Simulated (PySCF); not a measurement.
NMR shielding calculation of C$_{2}$H$_{7}$ClSi$_{2}$

System: C$_{2}$H$_{7}$ClSi$_{2}$.
Method: GIAO PBE0/pcSseg-1 NMR shielding, non-relativistic, gas phase (PySCF 2.14.0).

The geometry comes from this level: GFN2-xTB, MD frame at 250 fs, 400 K. It belongs to a series of runs on one base structure; here: MD frame at 250 fs, 400 K. Figures and captions count atoms from 1; the log counts them from 0 in places.

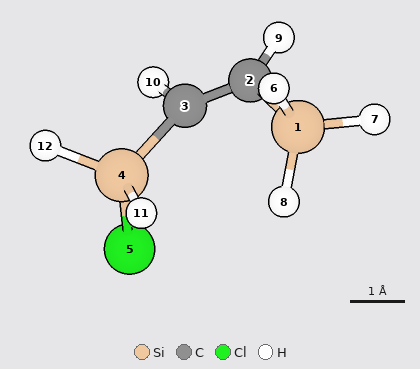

Fig. 1: The structure (ball-and-stick view, seen at a tilt; atoms are numbered from 1 in the order of the input).

Input file:
```
{"job": {"kind": "nmr", "xc": "PBE0", "basis": "pcSseg-1", "pop": false}, "charge": 0, "multiplicity": 1}
Si    -2.417200     0.162300    -0.387300
C     -1.181100     1.525500     0.250100
C      0.055300     1.095000     0.578900
Si     0.990800    -0.560100     0.500200
Cl     1.084700    -0.943400     2.480000
H     -2.182000     0.098800    -1.805800
H     -3.745200     0.659100    -0.002300
H     -2.238800    -1.074000     0.301300
H     -1.541100     2.576800     0.365800
H      0.845300     1.823900     0.978600
H      0.318100    -1.770100    -0.137400
H      2.387300    -0.381800    -0.114200
```

The first line tells a small driver script what to run in PySCF; the rest is the geometry in Å.

Run on 1 CPU thread, shared host.

Command:
```bash
OMP_NUM_THREADS=1 python <driver script> task.json out
```

Log:
```
coarse grid: 11384 points
cycle   1  E = -1118.9957624431  dE =  1.298e-01  |g| = 3.365e-01  |ddm| = 3.089e+00
cycle   2  E = -1118.9881695220  dE =  7.593e-03  |g| = 3.803e-01  |ddm| = 7.697e-01
cycle   3  E = -1119.0266456643  dE = -3.848e-02  |g| = 3.451e-02  |ddm| = 4.357e-01
cycle   4  E = -1119.0267771536  dE = -1.315e-04  |g| = 2.874e-02  |ddm| = 5.835e-02
cycle   5  E = -1119.0269825860  dE = -2.054e-04  |g| = 6.737e-03  |ddm| = 2.685e-02
cycle   6  E = -1119.0269934325  dE = -1.085e-05  |g| = 2.274e-03  |ddm| = 7.998e-03
cycle   7  E = -1119.0269946929  dE = -1.260e-06  |g| = 3.134e-04  |ddm| = 2.469e-03
final grid: 95624 points
cycle   8  E = -1119.0546808851  dE = -1.437e-05  |g| = 4.475e-03  |ddm| = 1.551e-02
cycle   9  E = -1119.0546788285  dE =  2.057e-06  |g| = 4.809e-03  |ddm| = 8.724e-03
cycle  10  E = -1119.0546851278  dE = -6.299e-06  |g| = 6.166e-04  |ddm| = 5.248e-03
cycle  11  E = -1119.0546852062  dE = -7.840e-08  |g| = 1.857e-04  |ddm| = 6.913e-04
cycle  12  E = -1119.0546852146  dE = -8.439e-09  |g| = 5.329e-05  |ddm| = 1.833e-04
cycle  13  E = -1119.0546852153  dE = -6.869e-10  |g| = 1.398e-05  |ddm| = 5.920e-05
```

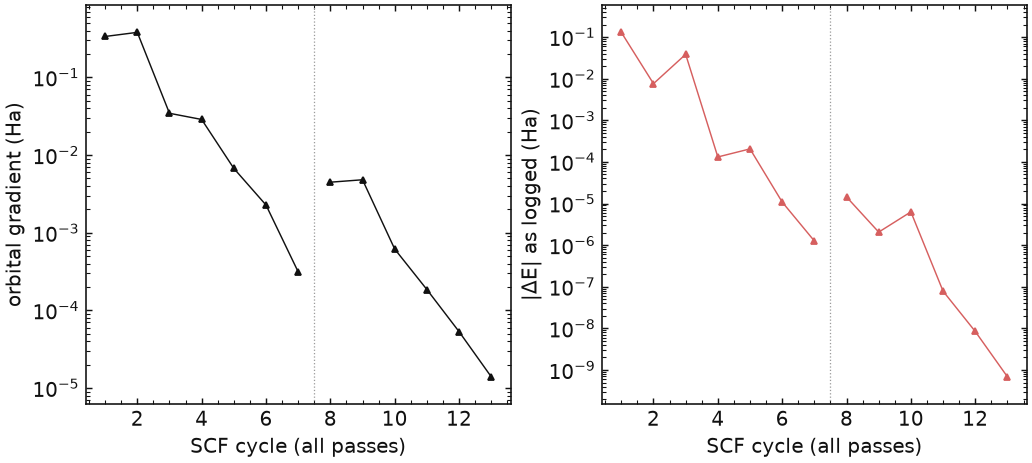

Fig. 2: Convergence of the self-consistent field: orbital gradient and size of the energy change against the SCF cycle. The dotted line marks the change from a coarse to the final integration grid. The first 7 cycles use a coarse grid, the final grid takes over at cycle 8, and the field converges after 13 cycles in all.

```
converged SCF energy = -1119.0546852153

GIAO shielding tensors (ppm)
atom      isotropic    diamagn.    paramagn.     s11        s22        s33       span
  0 Si     429.209     879.755    -450.545    401.219    424.621    461.788     60.569
  1 C       33.067     258.650    -225.583    -83.840     12.877    170.165    254.005
  2 C       27.431     262.753    -235.322    -82.702     12.578    152.418    235.120
  3 Si     376.821     878.609    -501.788    352.182    371.006    407.275     55.093
  4 Cl     993.010    1148.357    -155.347    944.601    980.157   1054.271    109.670
  5 H       27.789      29.278      -1.489     24.773     25.891     32.702      7.929
  6 H       27.535      28.411      -0.876     24.495     25.565     32.544      8.050
  7 H       27.806      30.118      -2.312     23.925     28.246     31.247      7.322
  8 H       23.568      29.123      -5.555     21.908     23.446     25.351      3.443
  9 H       23.804      29.503      -5.698     21.777     23.692     25.944      4.168
 10 H       25.345      28.599      -3.254     22.436     23.949     29.649      7.213
 11 H       25.531      27.554      -2.023     22.273     23.544     30.776      8.503
```

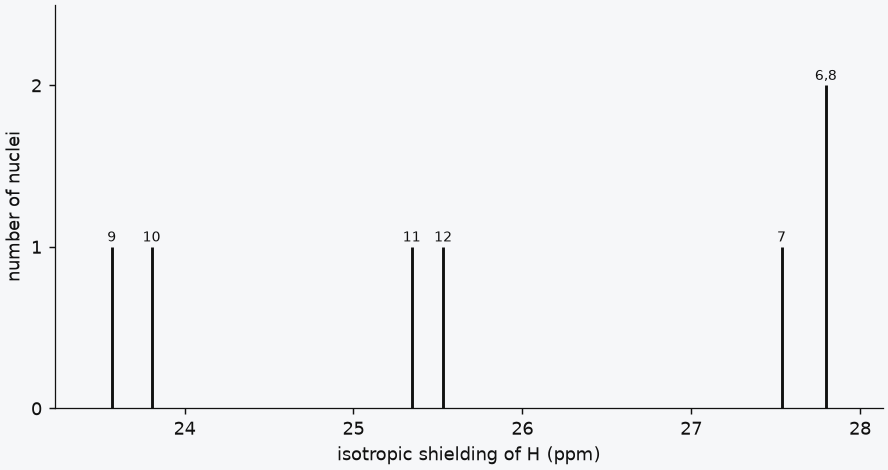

Fig. 3: Isotropic shieldings of the hydrogen nuclei in this fixed geometry, labelled by atom number; shielding grows to the right, so chemical shift grows to the left. The least shielded is H9 (23.6 ppm), the most shielded H8 (27.8 ppm).

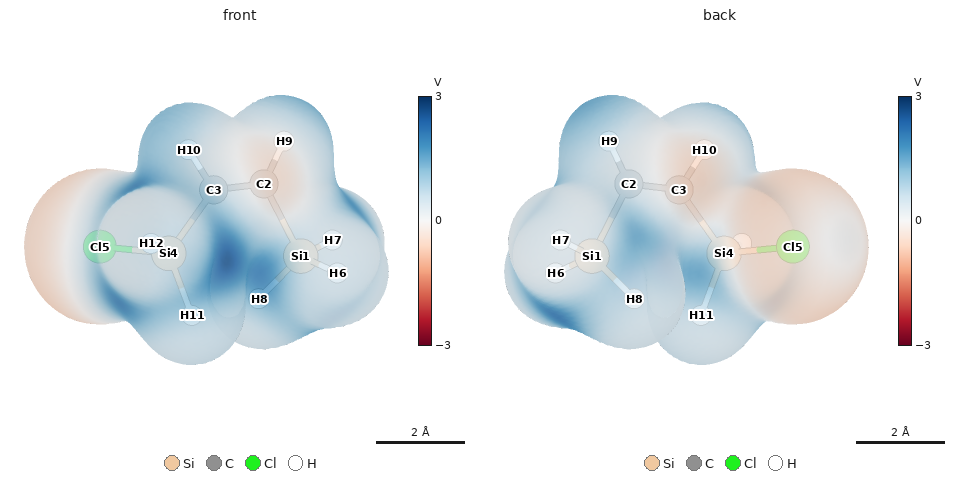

Fig. 4: The molecular electrostatic potential painted on the density surface at 0.004 e/bohr³, seen at a tilt and from behind; the colour scale runs from red (negative) to blue (positive). Its dipole moment is 1.72 D.

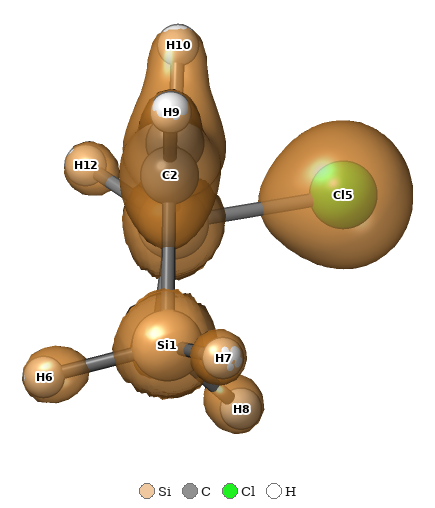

Fig. 5: Isosurface of the electron density at 1 e/Å³ (orange), seen at an oblique angle. At this value the surface falls into nine separate pieces. It is pinched off along the C–Si (1.90 Å) and Si–Cl (2.02 Å) contacts. On the grid the lowest density along these lines, outside the cores, is 2.2 e/Å³ (C–C, 1.35 Å), 0.77 e/Å³ (C–Si, 1.90 Å), 0.69 e/Å³ (Si–Cl, 2.02 Å) and 1.8 e/Å³ (C–H, 1.12 Å).

Key numbers:

```json
{"quantity": "outcome", "value": "converged"}
{"quantity": "total energy", "value": "−1119.054685 hartree"}
{"quantity": "HOMO", "value": "−7.93 eV"}
{"quantity": "LUMO", "value": "−1.21 eV"}
{"quantity": "dipole moment", "value": "1.72 D"}
{"quantity": "isotropic shielding, Si", "value": "376.8 to 429.2 ppm"}
{"quantity": "isotropic shielding, C", "value": "27.4 to 33.1 ppm"}
{"quantity": "isotropic shielding, Cl", "value": "993.0 ppm"}
{"quantity": "isotropic shielding, H", "value": "23.6 to 27.8 ppm"}
{"quantity": "wall time", "value": "54 s"}
{"quantity": "peak memory", "value": "0.7 GiB"}
```

Hardware: one thread of Intel Xeon at 2.5 GHz. The machine was shared with other jobs.
